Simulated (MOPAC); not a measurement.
## Geometry relaxation, with input and output: SiHBrCl$_{2}$ (part 1 of 2)

System: SiHBrCl$_{2}$, SMILES Cl[SiH](Cl)Br.
Method: PM6-D3, closed shell, dispersion D3, COSMO solvent ethanol (MOPAC 23.2.5).

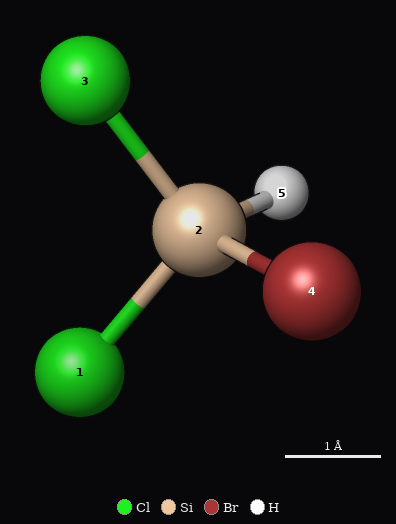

Fig. 1: The structure as given in the input (ball-and-stick view, seen at a tilt; atoms are numbered from 1 in the order of the input). Bond lengths as drawn: Br–Si 2.20 Å, Cl–Si 2.04 Å and H–Si 1.49 Å.

The input (run.mop):
```
PM6-D3 LBFGS CYCLES=200 SCFCRT=0.01 GNORM=0.05 LARGE EPS=24.9 THREADS=1 AUX(PRECISION=6)


Cl  1.12932 1 -0.08503 1 -0.00032 1
Si  3.17168 1 -0.04083 1  0.04573 1
Cl  3.79320 1 -1.13386 1 -1.56496 1
Br  3.89204 1  2.02804 1 -0.11465 1
H   3.64719 1 -0.69280 1  1.29235 1
```

Hardware: 1 thread of Intel Xeon (Granite Rapids), 192 GiB of memory available, shared host.

Run as:
```bash
obabel -:"Cl[SiH](Cl)Br" --gen3d -omop -xk "PM6-D3 LBFGS CYCLES=200 SCFCRT=0.01 GNORM=0.05 LARGE EPS=24.9 THREADS=1 AUX(PRECISION=6)" -O run.mop
mopac run.mop
```

What the program printed:
```
MOPAC v23.2.5
PM6-D3 CALCULATION RESULTS

 *  PM6-D3     - CORRECT DISPERSION USING D3 METHOD
 *  EPS=24.9   - USE COSMO IMPLICIT SOLVATION MODEL
 *  LBFGS      - USE THE LBFGS GEOMETRY OPTIMIZER
 *  THREADS=1  - MULTI-THREADING NOT USED
 *  CYCLES=    - DO A MAXIMUM OF 200 STEPS
 *  GNORM      - EXIT WHEN GRADIENT NORM DROPS BELOW 0.050
 *  SCFCRT     - DEFAULT SCF CRITERION REPLACED BY   0.100E-01
 *  AUX        - OUTPUT AUXILIARY INFORMATION
 *  LARGE      - EXPANDED OUTPUT TO BE PRINTED
PM6-D3 LBFGS CYCLES=200 SCFCRT=0.01 GNORM=0.05 LARGE EPS=24.9 THREADS=1 AUX(PRECISION=6)

   ATOM   CHEMICAL          X               Y               Z
  NUMBER   SYMBOL      (ANGSTROMS)     (ANGSTROMS)     (ANGSTROMS)

     1      Cl          1.12932000  *  -0.08503000  *  -0.00032000  *
     2      Si          3.17168000  *  -0.04083000  *   0.04573000  *
     3      Cl          3.79320000  *  -1.13386000  *  -1.56496000  *
     4      Br          3.89204000  *   2.02804000  *  -0.11465000  *
     5       H          3.64719000  *  -0.69280000  *   1.29235000  *

          CARTESIAN COORDINATES

    NO.       ATOM           X           Y           Z

     1        Cl          1.1293     -0.0850     -0.0003
     2        Si          3.1717     -0.0408      0.0457
     3        Cl          3.7932     -1.1339     -1.5650
     4        Br          3.8920      2.0280     -0.1147
     5         H          3.6472     -0.6928      1.2924

           Empirical Formula: H Cl2 Si Br  =     5 atoms

      MOLECULAR POINT GROUP   :   Cs

      RHF CALCULATION, NO. OF DOUBLY OCCUPIED LEVELS = 13

          Geometry optimization using L-BFGS
  SCF CRITERION =    0.1000E-01
 CYCLE:     1 TIME:   0.008 TIME LEFT:  2.00D  GRAD.:    17.412 HEAT: -99.96216
 CYCLE:     2 TIME:   0.008 TIME LEFT:  2.00D  GRAD.:    17.327 HEAT: -99.96519
 CYCLE:     3 TIME:   0.000 TIME LEFT:  2.00D  GRAD.:    15.717 HEAT: -100.2381
 CYCLE:     4 TIME:   0.004 TIME LEFT:  2.00D  GRAD.:    17.326 HEAT: -99.96517
 CYCLE:     5 TIME:   0.004 TIME LEFT:  2.00D  GRAD.:    15.729 HEAT: -100.2379
 CYCLE:     6 TIME:   0.004 TIME LEFT:  2.00D  GRAD.:     9.019 HEAT: -100.4301
 CYCLE:     7 TIME:   0.004 TIME LEFT:  2.00D  GRAD.:     4.511 HEAT: -100.6539
 CYCLE:     8 TIME:   0.004 TIME LEFT:  2.00D  GRAD.:     2.502 HEAT: -100.7245
 CYCLE:     9 TIME:   0.004 TIME LEFT:  2.00D  GRAD.:     2.359 HEAT: -100.7347
 CYCLE:    10 TIME:   0.000 TIME LEFT:  2.00D  GRAD.:     0.714 HEAT: -100.7336
 CYCLE:    11 TIME:   0.004 TIME LEFT:  2.00D  GRAD.:     0.171 HEAT: -100.7344
 CYCLE:    12 TIME:   0.004 TIME LEFT:  2.00D  GRAD.:     0.146 HEAT: -100.7344
 CYCLE:    13 TIME:   0.004 TIME LEFT:  2.00D  GRAD.:     0.323 HEAT: -100.7347
 CYCLE:    14 TIME:   0.004 TIME LEFT:  2.00D  GRAD.:     0.710 HEAT: -100.7417
 CYCLE:    15 TIME:   0.004 TIME LEFT:  2.00D  GRAD.:     1.224 HEAT: -100.7436
 CYCLE:    16 TIME:   0.004 TIME LEFT:  2.00D  GRAD.:     1.778 HEAT: -100.7474
 CYCLE:    17 TIME:   0.004 TIME LEFT:  2.00D  GRAD.:     2.167 HEAT: -100.7447
 CYCLE:    18 TIME:   0.004 TIME LEFT:  2.00D  GRAD.:     2.555 HEAT: -100.7450
 CYCLE:    19 TIME:   0.000 TIME LEFT:  2.00D  GRAD.:     2.929 HEAT: -100.7433
 CYCLE:    20 TIME:   0.004 TIME LEFT:  2.00D  GRAD.:     3.372 HEAT: -100.7442
 CYCLE:    21 TIME:   0.004 TIME LEFT:  2.00D  GRAD.:     3.946 HEAT: -100.7389
 CYCLE:    22 TIME:   0.004 TIME LEFT:  2.00D  GRAD.:     4.838 HEAT: -100.7326
 CYCLE:    23 TIME:   0.004 TIME LEFT:  2.00D  GRAD.:     5.484 HEAT: -100.7202
 CYCLE:    24 TIME:   0.004 TIME LEFT:  2.00D  GRAD.:     5.639 HEAT: -100.7129
 CYCLE:    25 TIME:   0.004 TIME LEFT:  2.00D  GRAD.:     6.657 HEAT: -100.6827
 CYCLE:    26 TIME:   0.004 TIME LEFT:  2.00D  GRAD.:    18.217 HEAT: -100.2487
 CYCLE:    27 TIME:   0.004 TIME LEFT:  2.00D  GRAD.:    11.152 HEAT: -100.5655
 CYCLE:    28 TIME:   0.004 TIME LEFT:  2.00D  GRAD.:    11.689 HEAT: -100.5979
 CYCLE:    29 TIME:   0.004 TIME LEFT:  2.00D  GRAD.:    10.014 HEAT: -100.5830
 CYCLE:    30 TIME:   0.000 TIME LEFT:  2.00D  GRAD.:     7.359 HEAT: -100.6861
 CYCLE:    31 TIME:   0.004 TIME LEFT:  2.00D  GRAD.:    16.616 HEAT: -100.4713
 CYCLE:    32 TIME:   0.004 TIME LEFT:  2.00D  GRAD.:    54.872 HEAT: -96.05318
 CYCLE:    33 TIME:   0.004 TIME LEFT:  2.00D  GRAD.:    43.108 HEAT: -97.18091
 CYCLE:    34 TIME:   0.004 TIME LEFT:  2.00D  GRAD.:    18.439 HEAT: -100.3688
 CYCLE:    35 TIME:   0.004 TIME LEFT:  2.00D  GRAD.:    62.446 HEAT: -93.74322
 CYCLE:    36 TIME:   0.004 TIME LEFT:  2.00D  GRAD.:    12.563 HEAT: -100.6065
 CYCLE:    37 TIME:   0.004 TIME LEFT:  2.00D  GRAD.:   121.252 HEAT: -88.99159
 CYCLE:    38 TIME:   0.004 TIME LEFT:  2.00D  GRAD.:    83.958 HEAT: -92.70734
 CYCLE:    39 TIME:   0.004 TIME LEFT:  2.00D  GRAD.:    67.495 HEAT: -90.94547
 CYCLE:    40 TIME:   0.004 TIME LEFT:  2.00D  GRAD.:   427.586 HEAT: -42.85972
 CYCLE:    41 TIME:   0.004 TIME LEFT:  2.00D  GRAD.:   180.747 HEAT: -76.65899
 CYCLE:    42 TIME:   0.004 TIME LEFT:  2.00D  GRAD.:    87.987 HEAT: -87.68128
 CYCLE:    43 TIME:   0.004 TIME LEFT:  2.00D  GRAD.:    59.725 HEAT: -91.46907
 CYCLE:    44 TIME:   0.004 TIME LEFT:  2.00D  GRAD.:   237.867 HEAT: -68.73580
 CYCLE:    45 TIME:   0.004 TIME LEFT:  2.00D  GRAD.:    76.060 HEAT: -82.55467
 CYCLE:    46 TIME:   0.004 TIME LEFT:  2.00D  GRAD.:   143.772 HEAT: -81.79577

           HEAT OF FORMATION IS ESSENTIALLY STATIONARY

          CURRENT BEST VALUE OF HEAT OF FORMATION =   -100.762587

 PM6-D3 LBFGS CYCLES=200 SCFCRT=0.01 GNORM=0.05 LARGE EPS=24.9 THREADS=1 AUX(PRECISION=6)

 Cl     1.10672093 +1  -0.08815314 +1   0.05919902 +1
 Si     3.15111953 +1  -0.02131075 +1   0.00663088 +1
 Cl     3.80588230 +1  -1.15760331 +1  -1.57405703 +1
 Br     3.94602973 +1   2.00730410 +1  -0.04909215 +1
  H     3.62367751 +1  -0.66471690 +1   1.21546927 +1

 -------------------------------------------------------------------------------
 PM6-D3 LBFGS CYCLES=200 SCFCRT=0.01 GNORM=0.05 LARGE EPS=24.9 THREADS=1 AUX(PRECISION=6)

     HERBERTS TEST WAS SATISFIED IN BFGS
     SCF FIELD WAS ACHIEVED

                              PM6-D3 CALCULATION

          FINAL HEAT OF FORMATION =       -100.76259 KCAL/MOL =    -421.59066 KJ/MOL
          VAN DER WAALS AREA      =        134.84 SQUARE ANGSTROMS

          DIELECTRIC ENERGY       =         -0.09566 EV
          COSMO AREA              =        134.84 SQUARE ANGSTROMS
          COSMO VOLUME            =        128.04 CUBIC ANGSTROMS

          GRADIENT NORM           =          1.77755          =       0.79495 PER ATOM
          IONIZATION POTENTIAL    =         10.918507 EV
          HOMO LUMO ENERGIES (EV) =        -10.919 -1.046
          NO. OF FILLED LEVELS    =         13
          MOLECULAR WEIGHT        =        179.9034         POINT GROUP:  Cs

          MOLECULAR DIMENSIONS (Angstroms)

            Atom       Atom       Distance
           Br     4   Cl     1     3.53049
           Cl     3   Br     4     2.92935
            H     5   Br     4     2.07518

          SCF CALCULATIONS        =         49

          WALL-CLOCK TIME         =      0.180 SECONDS
          COMPUTATION TIME        =      0.179 SECONDS

   ATOM   CHEMICAL          X               Y               Z
  NUMBER   SYMBOL      (ANGSTROMS)     (ANGSTROMS)     (ANGSTROMS)

     1      Cl          1.10672093  *  -0.08815314  *   0.05919902  *
     2      Si          3.15111953  *  -0.02131075  *   0.00663088  *
     3      Cl          3.80588230  *  -1.15760331  *  -1.57405703  *
     4      Br          3.94602973  *   2.00730410  *  -0.04909215  *
     5       H          3.62367751  *  -0.66471690  *   1.21546927  *

                             CARTESIAN COORDINATES

   1   Cl        1.106720932    -0.088153145     0.059199019
   2   Si        3.151119527    -0.021310746     0.006630885
   3   Cl        3.805882302    -1.157603312    -1.574057033
   4   Br        3.946029727     2.007304102    -0.049092145
   5    H        3.623677512    -0.664716899     1.215469275

           Empirical Formula: H Cl2 Si Br  =     5 atoms

      MOLECULAR POINT GROUP   :   Cs

                  EIGENVALUES
 -28.21044 -26.83957 -26.54658 -18.94761 -14.08859 -13.78949 -13.31864 -12.12922
 -12.09848 -11.82609 -11.36694 -11.09516 -10.91851  -1.04587  -0.56635  -0.36161
   0.70248   0.75413   0.82928   1.51934   1.77890   4.30298  88.16003  88.36676
  88.37619  89.06581  89.08703  89.17898  89.23169  89.36414  89.75234  89.76645
 113.45197 113.50179 113.52114 113.70543 113.70575

              NET ATOMIC CHARGES AND DIPOLE CONTRIBUTIONS

  ATOM NO.   TYPE          CHARGE      No. of ELECS.   s-Pop       p-Pop       d-Pop
    1         Cl          -0.201850        7.2018     1.99332     5.20624     0.00230
    2         Si           0.563171        3.4368     1.11393     1.48249     0.84041
    3         Cl          -0.216461        7.2165     1.99340     5.22077     0.00230
    4         Br          -0.195416        7.1954     1.95449     5.23728     0.00365
    5          H           0.050554        0.9494     0.94945
 DIPOLE           X         Y         Z       TOTAL
 POINT-CHG.     0.670    -0.814     1.938     2.207
 HYBRID        -0.216     0.771    -0.920     1.219
 SUM            0.454    -0.043     1.019     1.116

          ATOMIC ORBITAL ELECTRON POPULATIONS

     Atom    s        px        py        pz      x^2-y^2     xz        z^2       yz        xy
    1 Cl   1.99332   1.45310   1.87457   1.87857   0.00098   0.00043   0.00035   0.00005   0.00049
    2 Si   1.11393   0.45283   0.47191   0.55775   0.16973   0.15111   0.17295   0.19919   0.14743
    3 Cl   1.99340   1.83217   1.74100   1.64760   0.00033   0.00040   0.00055   0.00076   0.00025
    4 Br   1.95449   1.81603   1.53399   1.88725   0.00125   0.00009   0.00052   0.00074   0.00105
    5  H   0.94945

 *                    *
 * JOB ENDED NORMALLY *
 *                    *

 TOTAL JOB TIME:             0.18 SECONDS

 == MOPAC DONE ==
```

Trajectory as extended XYZ (Å, eV, eV/Å), 46 frames, from step=0 to step=45:
```
5
Properties=species:S:1:pos:R:3:forces:R:3 step=0 energy=-4.33477
Cl    1.1293   -0.0850   -0.0003   -0.1284  -0.0622   0.1255
Si    3.1717   -0.0408    0.0457    0.1300   0.0113   0.2568
Cl    3.7932   -1.1339   -1.5650    0.1143  -0.1664  -0.0358
Br    3.8920    2.0280   -0.1147    0.0574  -0.0925   0.1517
H     3.6472   -0.6928    1.2924   -0.1733   0.3099  -0.4981
5
Properties=species:S:1:pos:R:3:forces:R:3 step=1 energy=-4.33490
Cl    1.1293   -0.0850   -0.0003   -0.1287  -0.0622   0.1254
Si    3.1717   -0.0408    0.0458    0.1293   0.0132   0.2544
Cl    3.7932   -1.1339   -1.5650    0.1143  -0.1665  -0.0362
Br    3.8921    2.0280   -0.1146    0.0572  -0.0929   0.1516
H     3.6471   -0.6927    1.2922   -0.1721   0.3084  -0.4951
5
Properties=species:S:1:pos:R:3:forces:R:3 step=2 energy=-4.34673
Cl    1.1154   -0.0909    0.0109    0.1278  -0.0447   0.1061
Si    3.1801   -0.0287    0.0563   -0.2797  -0.0019  -0.5292
Cl    3.8039   -1.1502   -1.5706    0.0056   0.0190   0.1933
Br    3.8964    2.0172   -0.1007    0.0907   0.0288   0.1271
H     3.6377   -0.6719    1.2623    0.0557  -0.0011   0.1027
5
Properties=species:S:1:pos:R:3:forces:R:3 step=3 energy=-4.33490
Cl    1.1293   -0.0850   -0.0003   -0.1293  -0.0623   0.1255
Si    3.1717   -0.0408    0.0458    0.1288   0.0136   0.2546
Cl    3.7932   -1.1339   -1.5650    0.1148  -0.1673  -0.0372
Br    3.8921    2.0280   -0.1146    0.0575  -0.0924   0.1517
H     3.6471   -0.6927    1.2922   -0.1718   0.3083  -0.4946
5
Properties=species:S:1:pos:R:3:forces:R:3 step=4 energy=-4.34673
Cl    1.1154   -0.0909    0.0109    0.1280  -0.0447   0.1061
Si    3.1801   -0.0287    0.0564   -0.2796  -0.0022  -0.5297
Cl    3.8039   -1.1502   -1.5707    0.0054   0.0194   0.1938
Br    3.8964    2.0172   -0.1007    0.0906   0.0287   0.1270
H     3.6377   -0.6719    1.2623    0.0556  -0.0012   0.1028
5
Properties=species:S:1:pos:R:3:forces:R:3 step=5 energy=-4.35506
Cl    1.1184   -0.0923    0.0141    0.0348  -0.0430   0.0921
Si    3.1739   -0.0302    0.0455   -0.1518   0.0153  -0.2924
Cl    3.8045   -1.1502   -1.5655    0.0319  -0.0336   0.0999
Br    3.8991    2.0179   -0.0968    0.0752   0.0152   0.1107
H     3.6376   -0.6697    1.2609    0.0099   0.0461  -0.0102
5
Properties=species:S:1:pos:R:3:forces:R:3 step=6 energy=-4.36477
Cl    1.1187   -0.0991    0.0286   -0.0927  -0.0278   0.0508
Si    3.1606   -0.0280    0.0200    0.0189   0.0580   0.0001
Cl    3.8116   -1.1591   -1.5550    0.0534  -0.0854  -0.0415
Br    3.9093    2.0162   -0.0794    0.0411   0.0144   0.0532
H     3.6333   -0.6546    1.2440   -0.0207   0.0406  -0.0626
5
Properties=species:S:1:pos:R:3:forces:R:3 step=7 energy=-4.36783
Cl    1.1119   -0.1050    0.0406   -0.0504  -0.0089   0.0148
Si    3.1547   -0.0223    0.0057    0.0247   0.0359   0.0416
Cl    3.8197   -1.1704   -1.5522    0.0239  -0.0426  -0.0392
Br    3.9180    2.0162   -0.0657    0.0139   0.0092   0.0108
H     3.6291   -0.6431    1.2297   -0.0121   0.0063  -0.0280
5
Properties=species:S:1:pos:R:3:forces:R:3 step=8 energy=-4.36827
Cl    1.1077   -0.1072    0.0452   -0.0147   0.0045   0.0009
Si    3.1521   -0.0167    0.0041    0.0570  -0.0408   0.0042
Cl    3.8234   -1.1769   -1.5550   -0.0200   0.0356   0.0333
Br    3.9228    2.0198   -0.0622   -0.0060  -0.0199  -0.0011
H     3.6274   -0.6434    1.2260   -0.0163   0.0206  -0.0374
5
Properties=species:S:1:pos:R:3:forces:R:3 step=9 energy=-4.36822
Cl    1.1071   -0.1069    0.0451    0.0183   0.0047  -0.0012
Si    3.1548   -0.0185    0.0033   -0.0180  -0.0019   0.0137
Cl    3.8224   -1.1750   -1.5531   -0.0008   0.0005  -0.0080
Br    3.9220    2.0179   -0.0621    0.0011  -0.0018  -0.0007
H     3.6271   -0.6420    1.2250   -0.0005  -0.0015  -0.0038
5
Properties=species:S:1:pos:R:3:forces:R:3 step=10 energy=-4.36826
Cl    1.1081   -0.1065    0.0444    0.0015   0.0022   0.0015
Si    3.1544   -0.0188    0.0044   -0.0022  -0.0011   0.0024
Cl    3.8220   -1.1744   -1.5535   -0.0015   0.0017  -0.0030
Br    3.9215    2.0177   -0.0627    0.0029  -0.0010   0.0014
H     3.6273   -0.6425    1.2255   -0.0007  -0.0018  -0.0022
5
Properties=species:S:1:pos:R:3:forces:R:3 step=11 energy=-4.36826
Cl    1.1082   -0.1063    0.0445   -0.0006   0.0020   0.0018
Si    3.1543   -0.0189    0.0045    0.0001  -0.0005  -0.0008
Cl    3.8219   -1.1743   -1.5537   -0.0019   0.0022  -0.0018
Br    3.9217    2.0176   -0.0627    0.0028  -0.0014   0.0018
H     3.6273   -0.6426    1.2255   -0.0004  -0.0023  -0.0010
5
Properties=species:S:1:pos:R:3:forces:R:3 step=12 energy=-4.36827
Cl    1.1083   -0.1056    0.0451   -0.0052   0.0018   0.0021
Si    3.1540   -0.0190    0.0048    0.0058   0.0012  -0.0079
Cl    3.8213   -1.1736   -1.5546   -0.0034   0.0035   0.0008
Br    3.9227    2.0172   -0.0622    0.0021  -0.0024   0.0024
H     3.6272   -0.6435    1.2250    0.0008  -0.0041   0.0026
5
Properties=species:S:1:pos:R:3:forces:R:3 step=13 energy=-4.36857
Cl    1.1083   -0.1038    0.0465   -0.0130   0.0019   0.0032
Si    3.1535   -0.0194    0.0052    0.0151   0.0055  -0.0176
Cl    3.8198   -1.1719   -1.5567   -0.0053   0.0037   0.0032
Br    3.9251    2.0162   -0.0609    0.0005  -0.0043   0.0035
H     3.6268   -0.6457    1.2240    0.0027  -0.0067   0.0077
5
Properties=species:S:1:pos:R:3:forces:R:3 step=14 energy=-4.36866
Cl    1.1078   -0.0988    0.0505   -0.0154   0.0027   0.0029
Si    3.1527   -0.0200    0.0060    0.0214   0.0094  -0.0358
Cl    3.8154   -1.1673   -1.5624   -0.0105   0.0049   0.0098
Br    3.9318    2.0135   -0.0573   -0.0023  -0.0069   0.0075
H     3.6257   -0.6518    1.2213    0.0068  -0.0101   0.0157
5
Properties=species:S:1:pos:R:3:forces:R:3 step=15 energy=-4.36882
Cl    1.1067   -0.0882    0.0592   -0.0195   0.0044   0.0012
Si    3.1511   -0.0213    0.0066    0.0328   0.0151  -0.0513
Cl    3.8059   -1.1576   -1.5741   -0.0177   0.0021   0.0149
Br    3.9460    2.0073   -0.0491   -0.0071  -0.0089   0.0141
H     3.6237   -0.6647    1.2155    0.0114  -0.0127   0.0211
5
Properties=species:S:1:pos:R:3:forces:R:3 step=16 energy=-4.36870
Cl    1.1054   -0.0728    0.0713   -0.0200   0.0067  -0.0020
Si    3.1495   -0.0228    0.0069    0.0424   0.0169  -0.0607
Cl    3.7918   -1.1445   -1.5903   -0.0257  -0.0015   0.0211
Br    3.9657    1.9984   -0.0366   -0.0121  -0.0091   0.0212
H     3.6211   -0.6828    1.2070    0.0154  -0.0129   0.0205
5
Properties=species:S:1:pos:R:3:forces:R:3 step=17 energy=-4.36871
Cl    1.1045   -0.0577    0.0829   -0.0190   0.0082  -0.0055
Si    3.1482   -0.0242    0.0067    0.0495   0.0214  -0.0700
Cl    3.7774   -1.1323   -1.6059   -0.0324  -0.0035   0.0270
Br    3.9846    1.9900   -0.0236   -0.0177  -0.0115   0.0259
H     3.6187   -0.7002    1.1980    0.0195  -0.0146   0.0226
```
